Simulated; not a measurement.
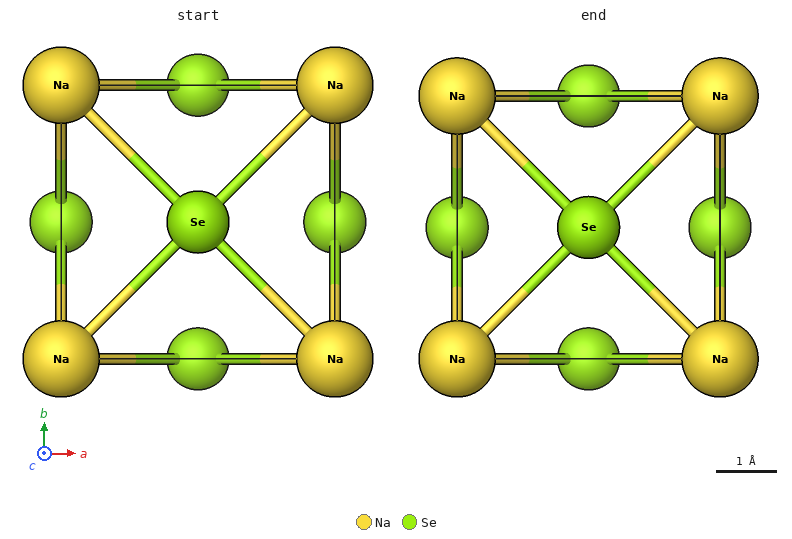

The structure of a crystal of NaSe$_{3}$ (built on the Cu3Au (L1_2)_221 type) (coarse preliminary run) before (left) and after (right) a relaxation, at one scale.

A ball-and-stick model of the cell of the calculation, seen along the c axis.

Case: Cu3Au (L1_2) type (Pm-3m, No. 221).

Level of theory: DFT PBE, scalar-relativistic, plane waves, PAW.

Input file:
```yaml
crystal:
  lattice:
    - [4.592247492, 0.0, 0.0]
    - [0.0, 4.592247492, 0.0]
    - [0.0, 0.0, 4.592247492]
  atoms:
    - { symbol: Na, position: [0.0, 0.0, 0.0] }
    - { symbol: Se, position: [0.0, 0.5, 0.5] }
    - { symbol: Se, position: [0.5, 0.0, 0.5] }
    - { symbol: Se, position: [0.5, 0.5, 0.0] }
basis:
  ecutwfc: 420
kpoints:
  mp_grid: { grid: [4, 4, 4] }
hamiltonian:
  xc: pbe
scf:
  occupations: { method: gaussian, width: 0.1 }
  lower_state_search: "off"
output:
  forces: true
  stress: true
  eigenvalues: true
relax:
  adjacent_minimum: "off"
  f_tol: 0.04
  max_steps: 70
  cell: { stress_tol: 0.4 }
```

Command:
```bash
dft run input.yaml --threads 1 --pin off --max-ram 2560MiB --backend cpu --events-out ev --progress --plain --runs-dir out
```

> What changed between the two?

No atom moves by more than 0.005 Å relative to the cell. The drawn cell changes as follows: a = b = c 4.592 → 4.411 Å (−4.0 %); the volume changes by −11.4 %. Some distances before and after: Na1–Se2 3.247 → 3.119 Å. The space group stays Pm-3m (No. 221). Over 2 accepted moves (3 points after the start) the energy falls by 41.2 meV per atom. All forces vanish by symmetry, so only the cell relaxes. The pressure goes from −4.37 to 0.10 GPa. The SCF was repeated once at an unchanged geometry on a basis and grid sized afresh for the cell, which shifted the energy by 0.2 meV per atom at most. Cost: 13 s on 1 thread of Arm Neoverse N1, on a shared host, peak memory 0.34 GiB.
